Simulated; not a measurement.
# Structure of BiH₃

BiH₃ in the orthorhombic space group Cmcm, with a = 7.745 Å, b = 4.911 Å and c = 8.234 Å. The picture shows the structure after relaxing cell and atoms with PBEsol.

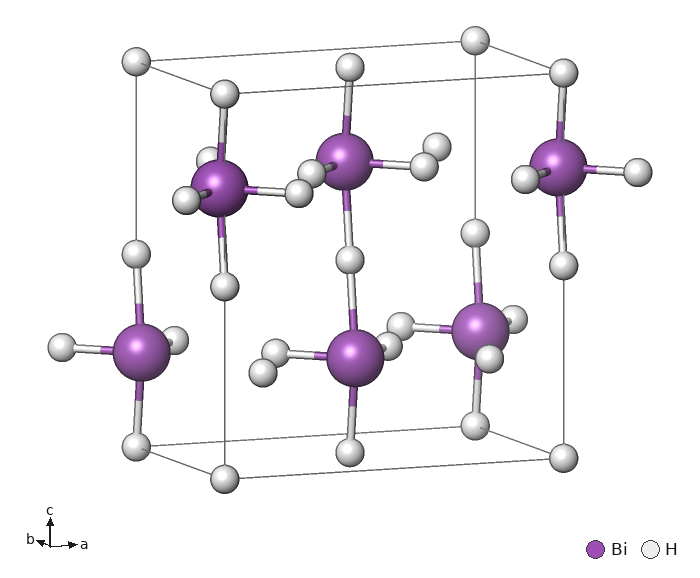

The frame is the conventional cell. Atoms beyond the cell are drawn where they complete the neighbours of those inside.

Around each Bi lie four H, two at 1.82 Å and two at 2.08 Å. The bonds drawn link the atoms into chains.

With 4 formula units in a cell of 313.2 Å³ the density is 4.50 g/cm³. The structure was constructed for the calculation and doesn't come from an experiment.

Measured cost: 17 s on 4 threads of Arm Neoverse V2, shared host (cell relaxation, PBEsol, BiH3, 8 atoms, k-mesh 6×6×4, cutoff 420 eV).
